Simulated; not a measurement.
Single-point calculation, with input and output: InH₃

The run: single-point calculation of InH₃. Method and program: PBE/def2-TZVP, RKS, core potentials def2-TZVP.

The geometry was optimised with r2SCAN/def2-SVP.

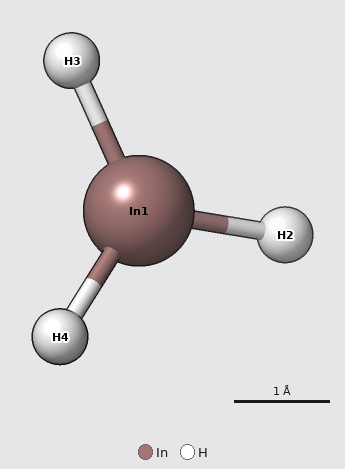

Figure 1. The structure (ball-and-stick view, seen at a tilt; atoms are numbered from 1 in the order of the input). Sticks mark near contacts. Bond lengths as drawn: H–In 1.73 Å.

**The input**
```yaml
crystal:
  periodic: [false, false, false]
  atoms:
    - {symbol: In, position_ang: [0.882956, -0.106880, 1.465136]}
    - {symbol: H, position_ang: [-0.000492, 1.248253, 2.080200]}
    - {symbol: H, position_ang: [2.361564, 0.143947, 0.601419]}
    - {symbol: H, position_ang: [0.284772, -1.712520, 1.708644]}
basis:
  gaussian:
    orbitals: def2-TZVP
hamiltonian:
  xc: pbe
```

Run on 1 thread of Arm Neoverse V2, 24 GiB of memory available, shared host.

Run as:
```bash
dft run run.yaml --threads 1 --pin off --max-ram 3480MiB --events-out events.jsonl --progress --plain --runs-dir runs
```

**Log**
```
Functional definition: PBE
  name "PBE"
  parameter kappa = 0.804
  parameter beta = 0.06672455060314922
  exchange = pbe_x(kappa = kappa, mu = beta*pi^2/3)
  correlation = pbe_c(beta = beta)
520 factors; their error is unknown
mean field evaluation 1: about -5220.0883 eV, gradient 2.0e1 eV
mean field evaluation 2: about -5220.5702 eV, gradient 1.8e1 eV
mean field evaluation 4: about -5221.3585 eV, gradient 2.5e-1 eV
mean field evaluation 8: about -5221.3528 eV, gradient 3.7e-3 eV
mean field -5221.35277925 eV, -191.8811754773 hartree, gradient 1.3e-5 eV, S^2 0.000000; 0 other end points of the search recorded, 0 dependent functions left out
reference -5221.35283401 eV, -191.8811774899 hartree; 12, 12 occupied and 56, 56 virtual orbitals, 520 factors
Total energy: -5221.35283401 eV, -191.8811774899 hartree
```

**Key numbers**

| quantity | value |
| --- | --- |
| outcome | converged |
| total energy | −191.881177 hartree |
| basis functions | 68 |
| SCF solution under orbital rotations | stable |
| wall time | 0.72 s |
| peak memory | 0.083 GiB |
